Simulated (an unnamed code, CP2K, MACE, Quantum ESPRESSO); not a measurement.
# CdSe/MgSe superlattice along [111] (30 atoms) under volume change, by several methods

Aim: pressure against volume for CdSe/MgSe superlattice along [111] (30 atoms), with plane waves as the reference.

Results are calculated, not measured.

## (1) The structure

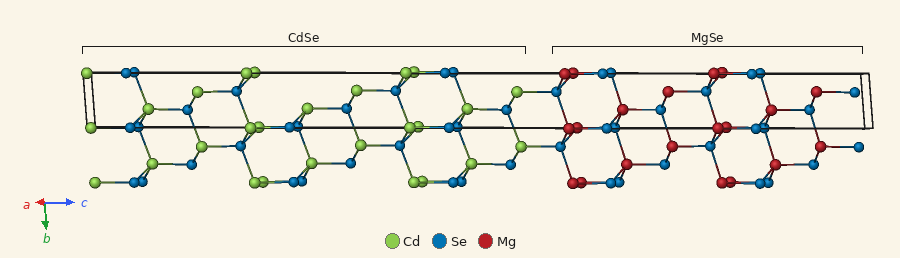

The cell (cadmium green, selenium blue, magnesium red). 1×2×1 cells are drawn. Some periodic images of atoms are drawn too.

The cell holds 30 atoms (9 Cd, 15 Se and 6 Mg), with edges of 4.23, 4.23 and 52.10 Å. Recipe: zinc-blende lattice with in-plane constant 5.9835 Å; 3 periods of CdSe and 2 of MgSe along [111], 1 x 1 in-plane cells; the two parts stretched along z by 1.0267 and 0.9736; no plane holds both Cd and Mg; every coordinate displaced by a Gaussian of 0.07 Å. Then the atoms were relaxed with MACE MP-0b3 medium in the fixed cell. Regions: CdSe, 18 atoms; MgSe, 12 atoms.

Bonds by pair of elements; cutoffs follow the first minimum of g(r), held within bounds set by covalent radii, and pairs that aren't listed don't count as bonded:

```csv
pair A-B,cutoff (Å),bonds,mean length (Å),spread (Å),shortest (Å),B about A,A about B
Se-Cd,3.09,36,2.62,0.006,2.61,2.4,4
Se-Mg,3.05,24,2.56,0.011,2.54,1.6,4
```

## (2) The reference input

Quantum ESPRESSO 7.5: Kohn-Sham DFT, PBE, SSSP efficiency 1.3.0 pseudopotentials, plane waves. Its input, pw.in, for the unchanged cell:

```
&control
  calculation = 'scf'
  pseudo_dir = './pseudo'
  outdir = './tmp'
  disk_io = 'none'
  tprnfor = .true.
  tstress = .true.
/
&system
  ibrav = 0
  nat = 30
  ntyp = 3
  ecutwfc = 60
  ecutrho = 480
  nosym = .true.
  occupations = 'smearing'
  smearing = 'fd'
  degauss = 0.003675
/
&electrons
  conv_thr = 1.5e-07
  electron_maxstep = 100
  mixing_beta = 0.2
  mixing_mode = 'local-TF'
  diagonalization = 'david'
/
ATOMIC_SPECIES
Cd 112.414 Cd.upf
Se 78.971 Se.upf
Mg 24.305 Mg.upf
CELL_PARAMETERS angstrom
4.23097 0.00000 0.00000
-2.11549 3.66413 0.00000
0.00000 0.00000 52.10156
ATOMIC_POSITIONS crystal
Cd 0.98869 0.00460 0.99904
Se 0.99547 0.00103 0.04952
Cd 0.32884 0.66803 0.06769
Se 0.32748 0.68225 0.11807
[... 24 atom lines left out ...]
Mg 0.65408 0.32897 0.93207
Se 0.65529 0.33759 0.98122
K_POINTS automatic
2 2 1 0 0 0
```

```console
$ OMP_NUM_THREADS=1 mpirun -np 4 pw.x -in pw.in -nk 2 > output.txt
```

Elapsed: 17 min, on 4 MPI ranks of Arm Neoverse V2, shared host; peak memory 5.3 GiB; 69 min of CPU time.

It converged with an r.m.s. force component of 0.13 eV/Å and a pressure of 5.0 GPa.

## (3) Levels of theory

Every level solves the same cells as single points. CPU time is summed over a level's finished runs, on a host shared with the other runs, so it is rough; the force column is the median over cells of the r.m.s. difference of force components from the reference.

| level | basis or training data | k-points | runs finished | CPU time | peak memory (GiB) | force difference (meV/Å) |
| --- | --- | --- | --- | --- | --- | --- |
| QE, PBE | plane waves, SSSP efficiency, 60/480 Ry | 2×2×1 | 3 of 3 | 3.5 h | 5.4 | reference |
| CP2K double zeta, PBE | DZVP-UZH, GTH-PBE potentials, 1200 Ry | 2×2×1 | 3 of 3 | - | - | 148 |
| CP2K triple zeta, PBE | TZVP-UZH, GTH-PBE potentials, 1200 Ry | 2×2×1 | 3 of 3 | - | - | 147 |
| CP2K double zeta, LDA | DZVP-MOLOPT-SR, GTH-PADE potentials, 1200 Ry | 2×2×1 | 3 of 3 | - | - | 44 |
| MACE MP-0b2 small | trained on PBE(+U) plane-wave data | - | 3 of 3 | - | - | 120 |
| MACE MP-0b3 medium | trained on PBE(+U) plane-wave data | - | 3 of 3 | - | - | 128 |

The reference's own r.m.s. force component runs from 117 to 143 meV/Å over these cells. MACE MP-0b3 medium relaxed the atoms, so in the cells that it relaxed its own forces are small, and its entry isn't an independent test there.

## (4) Pressure against volume

The cell is scaled evenly with fractional positions held. The unchanged volume is 26.924 Å³ an atom. Pressures in GPa:

```csv
level,-3 %,0,+3 %
"QE, PBE",6.94,4.96,3.20
"CP2K double zeta, PBE",7.98,5.85,4.03
"CP2K triple zeta, PBE",7.88,5.76,3.94
"CP2K double zeta, LDA",3.61,1.78,0.22
MACE MP-0b2 small,5.36,3.41,1.77
MACE MP-0b3 medium,4.99,3.15,1.58
```

Energy less that of the unchanged cell at the same level, in meV an atom:

```csv
level,-3 %,+3 %
"QE, PBE",30.01,-20.49
"CP2K double zeta, PBE",33.91,-24.79
"CP2K triple zeta, PBE",33.42,-24.34
"CP2K double zeta, LDA",13.34,-4.92
MACE MP-0b2 small,21.99,-12.95
MACE MP-0b3 medium,20.42,-11.83
```

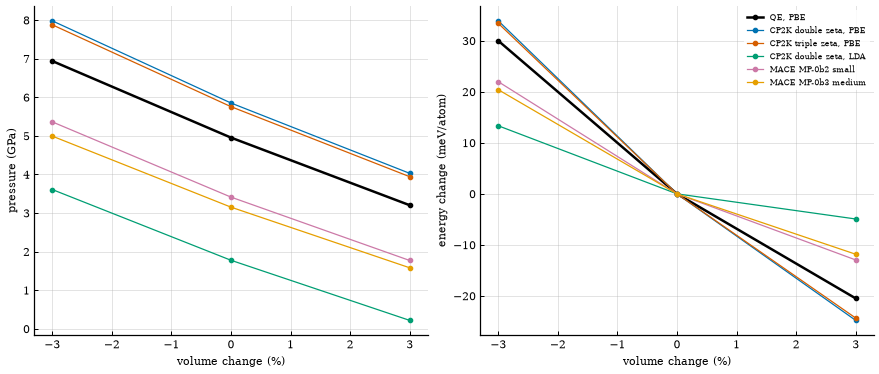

Pressure and energy against volume, by level.

## (5) Moduli

From the three volumes nearest the unchanged one: B from the slope of pressure against ln V and from the curvature of the energy, the pressure that the slope of the energy implies, and the volume change at which the printed pressure crosses zero (a dash if it doesn't within the range).

```csv
level,B from pressures (GPa),B from energies (GPa),printed pressure (GPa),pressure from energies (GPa),zero pressure at (%)
"QE, PBE",62.3,62.9,4.96,5.01,-
"CP2K double zeta, PBE",65.9,60.3,5.85,5.82,-
"CP2K triple zeta, PBE",65.6,60.1,5.76,5.73,-
"CP2K double zeta, LDA",56.5,55.7,1.78,1.81,-
MACE MP-0b2 small,59.9,59.7,3.41,3.46,-
MACE MP-0b3 medium,56.9,56.8,3.15,3.20,-
```

As a check by hand on the reference: from -3 to +3 % the pressure falls by 3.74 GPa while ln V grows by 0.0600, a ratio of 62.3 GPa.

Gap between the highest filled and the lowest empty level on the runs' k-points, in eV:

```csv
level,-3 %,0,+3 %
"QE, PBE",0.66,0.61,0.57
```

## (6) Findings

The plane-wave reference (PBE) gives a bulk modulus of 62.3 GPa from its pressures, at a volume where its pressure is 4.96 GPa, and the pressure stays positive over the whole range. Other programs at PBE: CP2K double zeta, PBE 65.9 GPa (+6 %) and CP2K triple zeta, PBE 65.6 GPa (+5 %); their pressures lie +0.80 to +0.90 GPa from the reference's. Other functionals: CP2K double zeta, LDA 56.5 GPa (-9 %); its pressure lies -3.18 GPa from the reference's.

Learned potentials: MACE MP-0b2 small 59.9 GPa (-4 %) and MACE MP-0b3 medium 56.9 GPa (-9 %); their pressures lie -1.80 to -1.54 GPa from the reference's. The moduli are read at one volume but at unlike pressures, and a cell under tension is as a rule softer than one under compression. All slopes lie within 9 % of the reference's, while the pressures at one volume spread over 4.1 GPa, so the levels would settle at unlike volumes. Moduli from the energies run from 56 to 63 GPa, within 10 % of those from pressures. The reference's gap falls as the cell grows, from 0.66 eV at -3 % to 0.57 eV at +3 %.

**Limits.** Atoms are held in fractional coordinates, so these moduli are upper bounds to relaxed ones. Three points at finite strain give rough moduli, at the given volume rather than at zero pressure. Pressures at a fixed plane-wave cutoff or in a small atom-centred basis hold some basis error. The cell is under 6 Å thick along two periodic directions, so every atom has periodic images of itself close by, which move with it. The reference isn't exact: its cutoffs and mesh weren't converged further here. The learned potentials mimic data converged in k, so the sampling error of the reference's coarse mesh counts against them here, while programs on the same mesh share it. Spin–orbit coupling is left out. Where levels are smeared, the DFT runs use Fermi–Dirac occupations at 580 K (0.05 eV), and energies are free energies.

[Logs are printed without paths, hosts, clocks, repeated set-up lines and the standing remarks that a program may print on its own settings, such as how far it seeks lower states.]

[Hosts, paths, dates, database ids (printed as entryN), source tags and the programs' standing remarks are cut or masked in the printed files.]
